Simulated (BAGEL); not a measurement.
**CH5Si (SMILES [CH2][SiH3]) at ROHF/def2-TZVP (density fitting with qzvpp-jkfit)**

Aim: the energy change on altering one bond length of CH5Si at ROHF/def2-TZVP (density fitting with qzvpp-jkfit), from 2 runs. 

Program for the calculation: BAGEL 1.2.2.

1 further run of the same task is left out (set aside as unsound or not needed). Runs told in other sessions of the task aren't counted.

## (1) Starting point

CH5Si has 7 atoms, charge 0, and is taken as a doublet. As SMILES, `[CH2][SiH3]`. Geometry: relaxed at PBE0-D4/def2-TZVP.

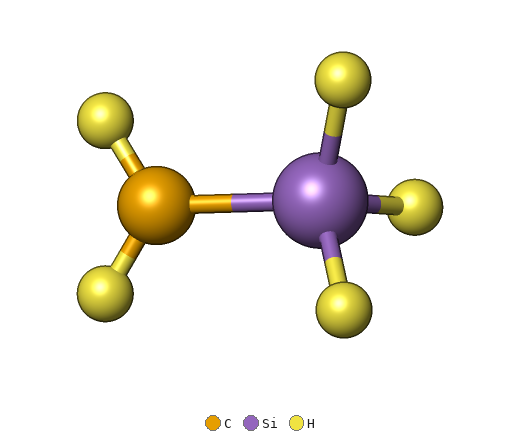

Viewed from a chosen angle; carbon amber, silicon purple, hydrogen yellow.

## (2) A single-point energy at ROHF/def2-TZVP (density fitting with qzvpp-jkfit)

Contents of hf.json:

```json
{ "bagel": [

{
  "title": "molecule",
  "basis": "def2-tzvp.json",
  "df_basis": "qzvpp-jkfit",
  "angstrom": true,
  "geometry": [
    { "atom": "C", "xyz": [   -0.172600,   -1.103000,    0.047400 ] },
    { "atom": "Si", "xyz": [    0.132300,    0.709800,   -0.029000 ] },
    { "atom": "H", "xyz": [   -1.139000,   -1.522200,    0.308500 ] },
    { "atom": "H", "xyz": [    0.588300,   -1.834800,   -0.203800 ] },
    { "atom": "H", "xyz": [   -0.191200,    1.256600,   -1.379100 ] },
    { "atom": "H", "xyz": [   -0.719700,    1.420100,    0.961800 ] },
    { "atom": "H", "xyz": [    1.563100,    1.005600,    0.248500 ] }
  ]
},
{
  "title": "rohf",
  "nopen": 1
},
{
  "title": "print",
  "file": "orbitals.molden",
  "orbitals": true
}

]}
```

The basis set def2-TZVP is read from a file made from the Basis Set Exchange's data (not shown).

Started as:

```console
$ BAGEL_NUM_THREADS=1 BAGEL hf.json > hf.out
```

The program printed:

```text
* using 1 threads per process

  ===============================================================
  ===============================================================

  *** Geometry ***

  { "atom" : "C", "xyz" : [     -0.326167,     -2.084368,      0.089573 ] },
  { "atom" : "Si", "xyz" : [      0.250011,      1.341328,     -0.054802 ] },
  { "atom" : "H", "xyz" : [     -2.152398,     -2.876541,      0.582981 ] },
  { "atom" : "H", "xyz" : [      1.111726,     -3.467269,     -0.385126 ] },
  { "atom" : "H", "xyz" : [     -0.361316,      2.374630,     -2.606121 ] },
  { "atom" : "H", "xyz" : [     -1.360036,      2.683600,      1.817539 ] },
  { "atom" : "H", "xyz" : [      2.953831,      1.900309,      0.469597 ] },

  Number of auxiliary basis functions:      293

  Since a DF basis is specified, we compute 2- and 3-index integrals:
    o Being stored without compression. Storage requirement is 0.023 GB

  Number of basis functions:       98
  Number of electrons      :       25

    * METHOD: MOLECULE                             0.11

  *** Open-shell HF ***

  === Nuclear Repulsion ===
    56.0219312436

      * DIIS with orbital gradients will be used.

  === ROHF iteration (def2-tzvp.json) ===
      0       -329.58048960          0.03056313           0.07
      1       -329.66665114          0.01243292           0.07
      2       -329.68317917          0.00520555           0.07
      3       -329.68588736          0.00124401           0.07
      4       -329.68626233          0.00018327           0.07
      5       -329.68631161          0.00004136           0.07
      6       -329.68631590          0.00001629           0.07
      7       -329.68631626          0.00000544           0.07
      8       -329.68631637          0.00000160           0.07
      9       -329.68631643          0.00000091           0.07
     10       -329.68631642          0.00000047           0.07
     11       -329.68631643          0.00000017           0.07
     12       -329.68631643          0.00000005           0.07
     13       -329.68631644          0.00000002           0.07
     14       -329.68631644          0.00000001           0.07
    * SCF iteration converged.

    * S^2 (ROHF) is 0.7500

    * Permanent dipole moment:
           (    0.050602,     0.299438,    -0.010091) a.u.

    * METHOD: ROHF                                 1.13

    * METHOD: PRINT                                0.02

  ===============================================================
```

It took 1.4 s on 1 thread of Arm Neoverse V1, shared host.

## (3) The distorted shape, same level

Contents of job.json:

```json
{ "bagel" : [

{
  "title" : "molecule",
  "basis" : "def2-tzvp.json",
  "df_basis" : "qzvpp-jkfit",
  "angstrom" : true,
  "geometry" : [
    { "atom" : "C", "xyz" : [   -0.387266,   -1.147379,    0.005766 ] },
    { "atom" : "Si", "xyz" : [   -0.082366,    0.665421,   -0.070634 ] },
    { "atom" : "H", "xyz" : [   -1.353666,   -1.566579,    0.266866 ] },
    { "atom" : "H", "xyz" : [    0.373634,   -1.879179,   -0.245434 ] },
    { "atom" : "H", "xyz" : [   -0.405866,    1.212221,   -1.420734 ] },
    { "atom" : "H", "xyz" : [   -0.934366,    1.375721,    0.920166 ] },
    { "atom" : "H", "xyz" : [    1.563100,    1.005600,    0.248500 ] }
  ]
},
{ "title" : "rohf", "nopen" : 1 },
{ "title" : "print", "file" : "orbitals.molden", "orbitals" : true }

]}
```

The basis set def2-TZVP is read from a file made from the Basis Set Exchange's data (not shown).

Started as:

```console
$ BAGEL_NUM_THREADS=1 BAGEL job.json > job.out
```

The program printed:

```text
* using 1 threads per process

  ===============================================================
  ===============================================================

  *** Geometry ***

  { "atom" : "C", "xyz" : [     -0.731827,     -2.168232,      0.010896 ] },
  { "atom" : "Si", "xyz" : [     -0.155649,      1.257463,     -0.133479 ] },
  { "atom" : "H", "xyz" : [     -2.558058,     -2.960405,      0.504304 ] },
  { "atom" : "H", "xyz" : [      0.706066,     -3.551134,     -0.463803 ] },
  { "atom" : "H", "xyz" : [     -0.766976,      2.290766,     -2.684798 ] },
  { "atom" : "H", "xyz" : [     -1.765696,      2.599736,      1.738862 ] },
  { "atom" : "H", "xyz" : [      2.953831,      1.900309,      0.469597 ] },

  Number of auxiliary basis functions:      293

  Since a DF basis is specified, we compute 2- and 3-index integrals:
    o Being stored without compression. Storage requirement is 0.023 GB

  Number of basis functions:       98
  Number of electrons      :       25

    * METHOD: MOLECULE                             0.11

  *** Open-shell HF ***

  === Nuclear Repulsion ===
    55.2570633545

      * DIIS with orbital gradients will be used.

  === ROHF iteration (def2-tzvp.json) ===
      0       -329.56130748          0.03086425           0.06
      1       -329.65074733          0.01296977           0.07
      2       -329.66882313          0.00547612           0.07
      3       -329.67184939          0.00126956           0.07
      4       -329.67226470          0.00019651           0.07
      5       -329.67232031          0.00004619           0.07
      6       -329.67232521          0.00001776           0.07
      7       -329.67232565          0.00000552           0.07
      8       -329.67232578          0.00000181           0.07
      9       -329.67232583          0.00000101           0.07
     10       -329.67232582          0.00000047           0.07
     11       -329.67232583          0.00000016           0.07
     12       -329.67232582          0.00000006           0.07
     13       -329.67232582          0.00000003           0.07
     14       -329.67232582          0.00000001           0.07
     15       -329.67232582          0.00000000           0.07
    * SCF iteration converged.

    * S^2 (ROHF) is 0.7500

    * Permanent dipole moment:
           (    0.210423,     0.343756,     0.021617) a.u.

    * METHOD: ROHF                                 1.20

    * METHOD: PRINT                                0.02

  ===============================================================
```

Run time: 1.5 s. Hardware: 1 thread of Arm Neoverse V1, shared host.

## (4) What came out

At ROHF/def2-TZVP (density fitting with qzvpp-jkfit):

```
                                                          quantity          value
                                         first shape: total energy  -329.68632 Eh
                                        first shape: dipole moment         0.77 D
                                                 first shape: ⟨S²⟩          0.750
                                     distorted shape: total energy  -329.67233 Eh
                                    distorted shape: dipole moment         1.03 D
                                             distorted shape: ⟨S²⟩          0.750
energy change with the Si2–H7 bond stretched from 1.487 to 1.710 Å       0.381 eV
```

In words: With the Si2–H7 bond stretched from 1.487 to 1.710 Å the energy rises by 0.38 eV (8.8 kcal/mol). The first shape isn't relaxed at this level, so the change isn't measured from a minimum.
